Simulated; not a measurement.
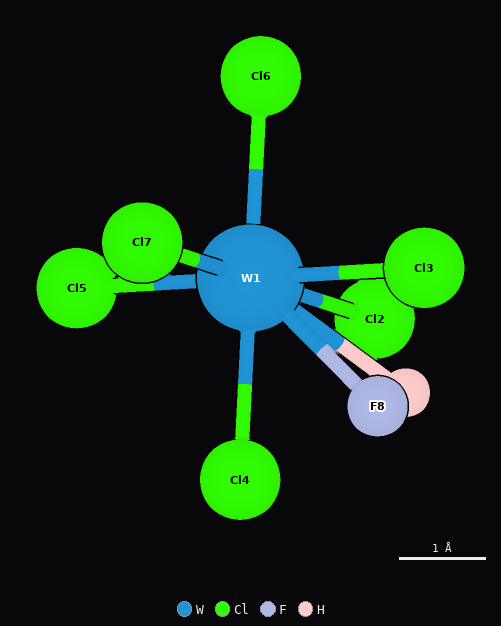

Fig. 1: The input geometry (ball-and-stick view, seen at an oblique angle; atoms are numbered from 1 in the order of the input). Sticks mark near contacts. Bond lengths as drawn: Cl–W 2.39 to 2.74 Å, F–W 2.15 Å and H–W 2.39 Å.

WHCl$_{6}$F: geometry relaxation

WHCl$_{6}$F, computed with RHF/def2-SVP.

The input holds or restrains some coordinates. It belongs to a series of runs on one base structure; here: pulled along the bonds that form and break, towards end A. Figures and captions count atoms from 1; the log counts them from 0 in places.

**Log**
```
The last accepted step is kept in [file] (removed where the run ends without a failure and the disk answers)
Engine: dft, aarch64-unknown-linux-gnu
Functional definition: HF
  exchange = exact_x
  correlation = 0
1568 factors; integrals over basis functions are off by at most 3.9e-4 eV
mean field evaluation 1: about -79498.4913 eV, gradient 7.8e1 eV
mean field evaluation 2: about -79498.9073 eV, gradient 7.9e1 eV
mean field evaluation 4: about -79514.9035 eV, gradient 2.0e1 eV
mean field evaluation 8: about -79516.2609 eV, gradient 1.5e0 eV
mean field evaluation 16: about -79516.6881 eV, gradient 5.3e0 eV
mean field evaluation 32: about -79516.9309 eV, gradient 5.4e-6 eV
mean field evaluation 64: about -79516.8506 eV, gradient 1.7e-1 eV
mean field evaluation 96: about -79516.2352 eV, gradient 1.2e1 eV
mean field evaluation 128: about -79515.4865 eV, gradient 6.2e-1 eV
mean field evaluation 160: about -79502.6188 eV, gradient 4.2e1 eV
mean field evaluation 192: about -79511.7223 eV, gradient 1.3e1 eV
mean field evaluation 224: about -79509.8276 eV, gradient 2.0e1 eV
mean field evaluation 256: about -79515.9294 eV, gradient 3.1e0 eV
mean field evaluation 288: about -79512.3678 eV, gradient 2.3e1 eV
mean field evaluation 320: about -79515.3428 eV, gradient 2.8e0 eV
mean field evaluation 352: about -79516.9080 eV, gradient 2.5e0 eV
mean field evaluation 384: about -79516.7597 eV, gradient 2.9e-1 eV
mean field evaluation 416: about -79515.3720 eV, gradient 2.1e0 eV
mean field evaluation 448: about -79509.8334 eV, gradient 5.6e0 eV
mean field evaluation 480: about -79512.7718 eV, gradient 1.9e1 eV
mean field evaluation 512: about -79511.7705 eV, gradient 1.2e1 eV
mean field evaluation 544: about -79508.9335 eV, gradient 1.5e1 eV
mean field evaluation 576: about -79505.7453 eV, gradient 1.0e1 eV
mean field -79516.93087290 eV, -2922.1933110675 hartree, gradient 5.5e-6 eV, S^2 0.000000; 2 other end points of the search recorded, 0 dependent functions left out
the calculation of the forces begins
reference -79516.93087290 eV, -2922.1933110675 hartree; 63, 63 occupied and 96, 96 virtual orbitals, 1568 factors
relax step   1: F+E_penalty+E_count = -79516.93087290 eV  Δ(F+E_penalty+E_count) = +0.000e0 eV  max|allowed force component| = 5.442e0 eV/Å  E_restraint = 26.31245122 eV  max|allowed force component, restraints' pulls added| = 2.393e1 eV/Å  Δτ_max = 0.0000 Å  (726 SCF iters, accepted)
  distance W 0 - F 7 = 2.1500 Å
  distance H 8 - Cl 1 = 1.7445 Å
  distance W 0 - Cl 1 = 2.7400 Å
  distance H 8 - F 7 = 1.2944 Å
these checks for a lower state are left out or cut short: starts, cluster_reference, orbital_swaps, neighbouring_geometries, increment
1568 factors; integrals over basis functions are off by at most 5.3e-4 eV
mean field evaluation 608: about -79518.4165 eV, gradient 3.6e-1 eV
mean field -79518.41818574 eV, -2922.2479688064 hartree, gradient 9.8e-6 eV, S^2 0.000000; 0 other end points of the search recorded, 0 dependent functions left out
[... from here on the field's lines of each further geometry are left out, up to the last ...]
relax step   2: F+E_penalty+E_count = -79518.41818574 eV  Δ(F+E_penalty+E_count) = -1.487e0 eV  max|allowed force component| = 8.542e0 eV/Å  E_restraint = 11.17177387 eV  max|allowed force component, restraints' pulls added| = 1.913e1 eV/Å  Δτ_max = 0.1925 Å  (125 SCF iters, accepted)
relax step   3: F+E_penalty+E_count = -79521.38342541 eV  Δ(F+E_penalty+E_count) = -2.965e0 eV  max|allowed force component| = 6.559e0 eV/Å  E_restraint = 3.40540935 eV  max|allowed force component, restraints' pulls added| = 1.010e1 eV/Å  Δτ_max = 0.1949 Å  (80 SCF iters, accepted)
relax step   4: F+E_penalty+E_count = -79523.60109478 eV  Δ(F+E_penalty+E_count) = -2.218e0 eV  max|allowed force component| = 3.841e0 eV/Å  E_restraint = 0.84338982 eV  max|allowed force component, restraints' pulls added| = 7.218e0 eV/Å  Δτ_max = 0.1949 Å  (54 SCF iters, accepted)
relax step   5: F+E_penalty+E_count = -79525.35586499 eV  Δ(F+E_penalty+E_count) = -1.755e0 eV  max|allowed force component| = 2.161e0 eV/Å  E_restraint = 0.03628019 eV  max|allowed force component, restraints' pulls added| = 2.370e0 eV/Å  Δτ_max = 0.1973 Å  (52 SCF iters, accepted)
relax step   6: F+E_penalty+E_count = -79526.35875529 eV  Δ(F+E_penalty+E_count) = -1.003e0 eV  max|allowed force component| = 1.385e0 eV/Å  E_restraint = 0.08129471 eV  max|allowed force component, restraints' pulls added| = 1.340e0 eV/Å  Δτ_max = 0.2000 Å  (51 SCF iters, accepted)
relax step   7: F+E_penalty+E_count = -79526.65087096 eV  Δ(F+E_penalty+E_count) = -2.921e-1 eV  max|allowed force component| = 2.145e0 eV/Å  E_restraint = 0.06596909 eV  max|allowed force component, restraints' pulls added| = 1.494e0 eV/Å  Δτ_max = 0.1994 Å  (51 SCF iters, accepted)
relax step   8: F+E_penalty+E_count = -79526.81874655 eV  Δ(F+E_penalty+E_count) = -1.679e-1 eV  max|allowed force component| = 7.162e-1 eV/Å  E_restraint = 0.03341106 eV  max|allowed force component, restraints' pulls added| = 6.988e-1 eV/Å  Δτ_max = 0.2000 Å  (47 SCF iters, accepted)
relax step   9: F+E_penalty+E_count = -79526.84692504 eV  Δ(F+E_penalty+E_count) = -2.818e-2 eV  max|allowed force component| = 6.962e-1 eV/Å  E_restraint = 0.03064340 eV  max|allowed force component, restraints' pulls added| = 8.722e-1 eV/Å  Δτ_max = 0.0989 Å  (47 SCF iters, accepted)
relax step  10: F+E_penalty+E_count = -79526.80320092 eV  Δ(F+E_penalty+E_count) = +4.372e-2 eV  max|allowed force component| = 2.394e0 eV/Å  E_restraint = 0.04149235 eV  max|allowed force component, restraints' pulls added| = 2.550e0 eV/Å  Δτ_max = 0.1670 Å  (46 SCF iters, rejected (line search))
the calculation of the forces begins
reference -79526.85822761 eV, -2922.5581346240 hartree; 63, 63 occupied and 96, 96 virtual orbitals, 1573 factors
relax step  11: F+E_penalty+E_count = -79526.85822761 eV  Δ(F+E_penalty+E_count) = -1.130e-2 eV  max|allowed force component| = 8.721e-1 eV/Å  E_restraint = 0.02886871 eV  max|allowed force component, restraints' pulls added| = 2.962e-2 eV/Å  Δτ_max = 0.0711 Å  (47 SCF iters, accepted)
  distance W 0 - F 7 = 3.0871 Å
  distance H 8 - Cl 1 = 2.5714 Å
  distance W 0 - Cl 1 = 2.3697 Å
  distance H 8 - F 7 = 0.9085 Å
1573 factors; integrals over basis functions are off by at most 1.1e-3 eV
mean field evaluation 736: about -79514.7149 eV, gradient 4.1e1 eV
mean field evaluation 768: about -79515.1613 eV, gradient 3.7e1 eV
mean field evaluation 800: about -79517.1645 eV, gradient 3.0e1 eV
mean field evaluation 832: about -79518.4379 eV, gradient 5.4e0 eV
mean field evaluation 864: about -79526.8561 eV, gradient 4.6e-1 eV
```

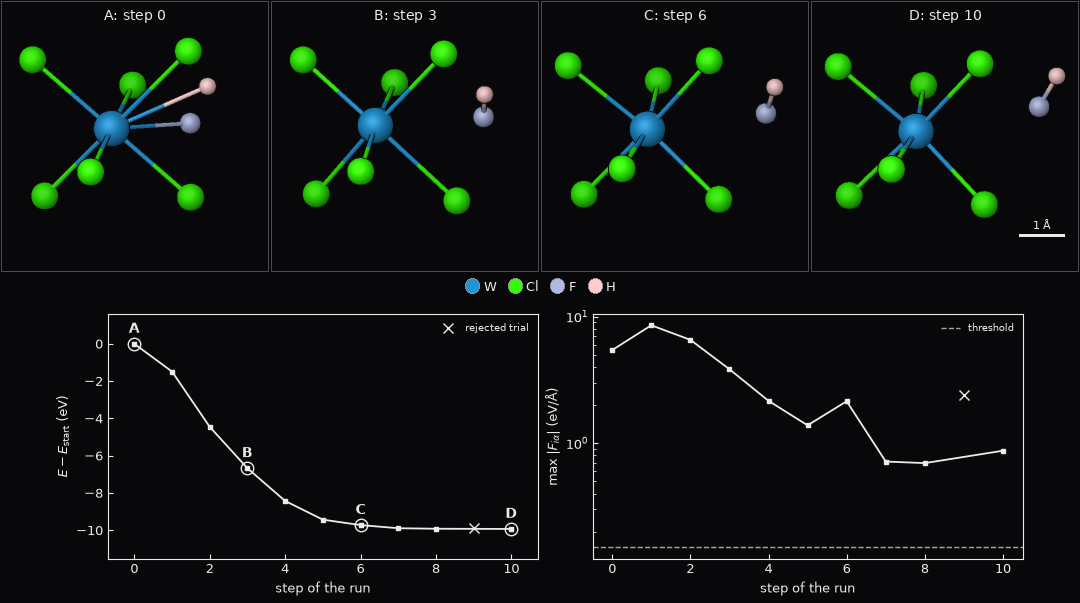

Fig. 2: Frames of the restrained relaxation (ball-and-stick view, seen at an oblique angle) above the curves, on which the letters mark them (the first geometry is step 0 here and step 1 in the log).

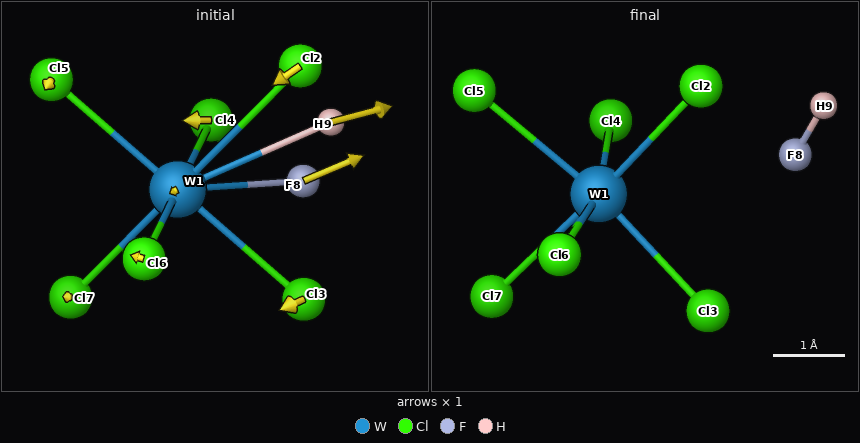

Fig. 3: Before (left) and after (right) the restrained relaxation, at one scale (ball-and-stick view, seen at an oblique angle). The yellow arrows give the displacements, at true length. The energy falls by 9.927 eV in 10 geometry steps. Largest force component: 5.4 eV/Å at the start, 0.87 eV/Å at the end. The line search rejected the trial step at point 9 (counted from 0) and went back. The largest move after the best rigid fit is that of H9, 1.04 Å. Largest moves by element: H 1.04 Å, F 0.96 Å, Cl 0.51 Å, W 0.14 Å. Among the contacts that change: W1–H9 2.389 → 3.512 Å, W1–F8 2.150 → 3.087 Å, F8–H9 1.294 → 0.908 Å, W1–Cl2 2.740 → 2.370 Å. New bonds form: F8–H9 (1.29 → 0.91 Å). Bonds break: W1–F8 (2.15 → 3.09 Å). Among the angles that change: Cl3–W1–Cl4 90.0° → 103.5°, Cl3–W1–Cl5 180.0° → 169.4°, Cl5–W1–Cl6 90.0° → 83.1°. (Atoms are counted from 1 in the order of the input.)

```
mean field -79526.85822761 eV, -2922.5581346240 hartree, gradient 1.1e-5 eV, S^2 0.000000; 1 other end points of the search recorded, 0 dependent functions left out
the calculation of the forces begins
reference -79526.85822761 eV, -2922.5581346240 hartree; 63, 63 occupied and 96, 96 virtual orbitals, 1573 factors
Total energy: -79526.85822761 eV, -2922.5581346240 hartree
Atom 0 at    -0.063312    -0.075809    -0.098608 Å, force    -0.685264    -0.662001     0.036422 eV/Å
Atom 1 at    -0.070989    -0.071121     2.271071 Å, force    -0.045048    -0.046938    -0.623067 eV/Å
Atom 2 at     2.184344    -0.339606    -0.269884 Å, force    -0.018330     0.012323    -0.012998 eV/Å
Atom 3 at    -0.345847     2.175032    -0.255115 Å, force     0.020589    -0.008472    -0.003244 eV/Å
Atom 4 at    -2.392459    -0.221900    -0.033355 Å, force     0.024986    -0.003799     0.007525 eV/Å
Atom 5 at    -0.195979    -2.402055    -0.026823 Å, force     0.005172     0.025507     0.008983 eV/Å
Atom 6 at    -0.167787    -0.163464    -2.405761 Å, force    -0.014060    -0.025531     0.023395 eV/Å
Atom 7 at     1.848612     1.823577     1.407101 Å, force     0.609413     0.686489     0.872087 eV/Å
Atom 8 at     1.657817     1.832246     2.295274 Å, force     0.102542     0.022420    -0.309103 eV/Å
Dipole moment:     0.270034     0.316164     0.311704 e Å
```

**Trajectory as extended XYZ (Å, eV, eV/Å), 11 frames, from step=1 to step=11**
```
9
Properties=species:S:1:pos:R:3:forces:R:3 step=1 energy=-79516.93087
W     0.0000    0.0000    0.0000   -3.0527  -5.4415  -3.5230
Cl    0.0000    0.0000    2.7400    2.3190   2.3597  -2.2125
Cl    2.3900    0.0000    0.0000    3.9642  -5.2916  -1.9166
Cl    0.0000    2.3900    0.0000   -3.6349   4.6720  -1.0470
Cl   -2.3900    0.0000    0.0000    1.4252   0.3204   0.3149
Cl    0.0000   -2.3900    0.0000   -0.0356   0.8825   0.5265
Cl    0.0000    0.0000   -2.3900    0.0784   0.2114   1.0494
F     1.4129    1.4719    0.6779    0.8329   4.2988   3.9143
H     1.0415    1.0850    1.8560   -1.8965  -2.0116   2.8941
9
Properties=species:S:1:pos:R:3:forces:R:3 step=2 energy=-79518.41819
W    -0.1138   -0.1413    0.0150    0.2474   0.3273  -2.8734
Cl   -0.0869   -0.0914    2.6971    0.9343   0.8695  -2.0322
Cl    2.4048   -0.0314   -0.0047    1.0690  -4.8874  -2.1960
Cl   -0.0185    2.4144    0.0034   -4.1963   1.1975  -1.8173
Cl   -2.3859    0.0026    0.0041    0.4098  -0.1198   0.3789
Cl   -0.0019   -2.3953    0.0068   -0.1506  -0.0680   0.5857
Cl   -0.0002    0.0013   -2.3761   -0.0410  -0.2292   1.4611
F     1.5127    1.6057    0.7738    0.7290   1.9276   8.5420
H     1.1441    1.1924    1.7645    0.9983   0.9825  -2.0488
9
Properties=species:S:1:pos:R:3:forces:R:3 step=3 energy=-79521.38343
W    -0.1769   -0.2022    0.0310    2.7513   3.5263  -1.3420
Cl   -0.1665   -0.1775    2.6422    0.1326   0.1145  -2.6319
Cl    2.4012   -0.0828   -0.0305   -1.4092  -3.9964  -1.8208
Cl   -0.0635    2.4086   -0.0189   -6.0781  -0.8477  -3.2054
Cl   -2.3849   -0.0014    0.0092   -0.1106  -0.1930   0.1019
Cl   -0.0044   -2.3952    0.0143   -0.0875  -0.4384   0.1040
Cl   -0.0013   -0.0042   -2.3561   -0.3911  -0.4366   2.0568
F     1.5970    1.7041    0.9194    4.3003   1.3920   6.5594
H     1.2539    1.3076    1.6733    0.8923   0.8792   0.1780
9
Properties=species:S:1:pos:R:3:forces:R:3 step=4 energy=-79523.60110
W    -0.1819   -0.1970    0.0544    2.8186   3.0616  -1.2068
Cl   -0.2290   -0.2427    2.5663    0.3264   0.3508  -2.2722
Cl    2.3656   -0.1433   -0.0586   -2.0425  -2.3979  -0.9560
Cl   -0.1726    2.3820   -0.0821   -2.4605  -2.0520  -1.0227
Cl   -2.3796   -0.0051    0.0094   -0.5328  -0.2687  -0.0092
Cl   -0.0054   -2.3888    0.0128   -0.2427  -0.6701  -0.0497
Cl   -0.0104   -0.0126   -2.3199   -0.4076  -0.4645   1.6174
F     1.7364    1.7823    1.0309    3.8409   3.6848   0.4630
H     1.3312    1.3820    1.6707   -1.2998  -1.2442   3.4362
9
Properties=species:S:1:pos:R:3:forces:R:3 step=5 energy=-79525.35587
W    -0.1460   -0.1606    0.0500    1.6881   1.9128  -1.1343
Cl   -0.2791   -0.2931    2.4494    0.5579   0.5636  -1.1617
Cl    2.2772   -0.2185   -0.0846   -1.5622  -0.8271  -0.0869
Cl   -0.2143    2.2849   -0.0797   -1.2954  -1.7125  -0.4081
Cl   -2.3767   -0.0232    0.0067   -0.6483  -0.4403  -0.1511
Cl   -0.0243   -2.3910    0.0081   -0.4234  -0.6575  -0.1565
Cl   -0.0275   -0.0352   -2.2796   -0.3934  -0.3936   0.6054
F     1.8509    1.9304    1.0933    1.5296   0.9933   2.1614
H     1.3942    1.4633    1.7203    0.5470   0.5613   0.3318
9
Properties=species:S:1:pos:R:3:forces:R:3 step=6 energy=-79526.35875
W    -0.0993   -0.1032    0.0011   -0.0343  -0.0164  -0.5790
Cl   -0.2216   -0.2187    2.3661    0.3663   0.3625  -0.5007
Cl    2.1908   -0.2653   -0.0314   -0.3001  -0.5601  -0.2933
Cl   -0.2830    2.1845   -0.0269   -0.6597  -0.2814  -0.3707
Cl   -2.3888   -0.1265   -0.0536   -0.4223  -0.3707   0.0135
Cl   -0.1114   -2.3903   -0.0450   -0.3515  -0.4386   0.0163
Cl   -0.0703   -0.0747   -2.3008   -0.0277  -0.0284  -0.0251
F     1.9301    1.9705    1.1389    1.1693   1.0728   1.3846
H     1.5079    1.5807    1.8356    0.2602   0.2602   0.3545
9
Properties=species:S:1:pos:R:3:forces:R:3 step=7 energy=-79526.65087
W    -0.0709   -0.0787   -0.0408   -0.9006  -0.8275  -0.2237
Cl   -0.1674   -0.1630    2.3370    0.3265   0.2969  -0.5917
Cl    2.1788   -0.3443   -0.0778    0.0475  -0.2552  -0.1233
Cl   -0.3390    2.1685   -0.0578   -0.4880   0.0283  -0.2981
Cl   -2.4023   -0.2099   -0.0611    0.0803  -0.0990  -0.0069
Cl   -0.1936   -2.4058   -0.0494   -0.1012   0.0268   0.0100
Cl   -0.0618   -0.0666   -2.3398   -0.0102   0.0099   0.0302
F     1.9165    1.9851    1.1828    0.4451   0.2348   2.1445
H     1.5941    1.6716    1.9907    0.6006   0.5850  -0.9410
9
Properties=species:S:1:pos:R:3:forces:R:3 step=8 energy=-79526.81875
W    -0.0635   -0.0673   -0.0675   -0.6617  -0.7162  -0.1262
Cl   -0.0972   -0.1013    2.3016    0.1736   0.1759  -0.5822
Cl    2.1873   -0.3905   -0.1751   -0.1026  -0.0431  -0.0035
Cl   -0.4140    2.1817   -0.1773   -0.0017  -0.0873   0.0045
Cl   -2.3936   -0.2420   -0.0367    0.0394  -0.0110  -0.0316
Cl   -0.2231   -2.3966   -0.0456   -0.0058   0.0385  -0.0093
Cl   -0.0754   -0.0875   -2.3729   -0.0550  -0.0173   0.0379
F     1.8948    1.8880    1.3001    0.5747   0.6050   0.5051
H     1.6392    1.7724    2.1574    0.0390   0.0555   0.2053
9
Properties=species:S:1:pos:R:3:forces:R:3 step=9 energy=-79526.84693
W    -0.0637   -0.0741   -0.0893   -0.6546  -0.6822   0.0634
Cl   -0.0639   -0.0742    2.2808   -0.0009   0.0063  -0.5942
Cl    2.1827   -0.3837   -0.2223   -0.0115   0.0010  -0.0196
Cl   -0.3921    2.1741   -0.2133    0.0243   0.0047  -0.0041
Cl   -2.3904   -0.2419   -0.0361   -0.0247   0.0106   0.0000
Cl   -0.2226   -2.3992   -0.0425    0.0184  -0.0196   0.0102
Cl   -0.1157   -0.1170   -2.3923   -0.0257  -0.0147  -0.0360
F     1.8692    1.8417    1.3630    0.6962   0.6612   0.2902
H     1.6509    1.8314    2.2360   -0.0214   0.0326   0.2903
9
Properties=species:S:1:pos:R:3:forces:R:3 step=10 energy=-79526.80320 accepted=F
W    -0.0600   -0.0836   -0.1218   -0.6777  -0.7362   0.2589
Cl   -0.0307   -0.0560    2.2470   -0.2400  -0.2327  -0.6373
Cl    2.1817   -0.3625   -0.3235    0.0202   0.0828   0.0334
Cl   -0.3272    2.1696   -0.2709    0.0697   0.0586   0.0203
Cl   -2.3888   -0.2237   -0.0099    0.0435   0.0236  -0.0606
Cl   -0.2026   -2.4087   -0.0252    0.0133   0.0365  -0.0258
Cl   -0.1863   -0.1672   -2.4271   -0.0673  -0.0344   0.0279
F     1.8609    1.7412    1.4679    0.2389   1.2729   2.3937
H     1.6074    1.9479    2.3474    0.5993  -0.4711  -2.0105
9
Properties=species:S:1:pos:R:3:forces:R:3 step=11 energy=-79526.85823
W    -0.0633   -0.0758   -0.0986   -0.6853  -0.6620   0.0364
Cl   -0.0710   -0.0711    2.2711   -0.0450  -0.0469  -0.6231
Cl    2.1843   -0.3396   -0.2699   -0.0183   0.0123  -0.0130
Cl   -0.3458    2.1750   -0.2551    0.0206  -0.0085  -0.0032
Cl   -2.3925   -0.2219   -0.0334    0.0250  -0.0038   0.0075
Cl   -0.1960   -2.4021   -0.0268    0.0052   0.0255   0.0090
Cl   -0.1678   -0.1635   -2.4058   -0.0141  -0.0255   0.0234
F     1.8486    1.8236    1.4071    0.6094   0.6865   0.8721
H     1.6578    1.8322    2.2953    0.1025   0.0224  -0.3091
```

This output came from the following input.

**Input file**
```yaml
crystal:
  periodic: [false, false, false]
  atoms:
    - { symbol: W, position_ang: [0.0, 0.0, 0.0] }
    - { symbol: Cl, position_ang: [0.0, 0.0, 2.74] }
    - { symbol: Cl, position_ang: [2.39, 0.0, 0.0] }
    - { symbol: Cl, position_ang: [0.0, 2.39, 0.0] }
    - { symbol: Cl, position_ang: [-2.39, 0.0, 0.0] }
    - { symbol: Cl, position_ang: [0.0, -2.39, 0.0] }
    - { symbol: Cl, position_ang: [0.0, 0.0, -2.39] }
    - { symbol: F, position_ang: [1.4129, 1.4719, 0.6779] }
    - { symbol: H, position_ang: [1.0415, 1.085, 1.856] }
basis:
  gaussian: { orbitals: def2-SVP }
hamiltonian:
  xc: hf
relax:
  f_tol: 0.15
  max_steps: 25
  restrain:
    - { distance: [0, 7], at: 3.05, k: 30.0 }
    - { distance: [8, 1], at: 2.57, k: 30.0 }
    - { distance: [0, 1], at: 2.39, k: 30.0 }
    - { distance: [8, 7], at: 0.92, k: 30.0 }
```

Command:
```bash
dft run input.yaml --threads 4 --pin off --max-ram 5120MiB --backend cpu --events-out ev --progress --plain --runs-dir out
```

**Key numbers**

```tsv
quantity	value
outcome	converged under the restraints of the input
total energy	−79526.8582 eV
mean-field energy	−79526.8582 eV
largest force (length of the vector) at the end, held atoms and coordinates included	1.266 eV/Å
hardware	4 threads of Arm Neoverse N1, 24 GiB of memory available, shared host
wall time	2.1 min (CPU time 7.9 min)
peak memory	0.68 GiB
```
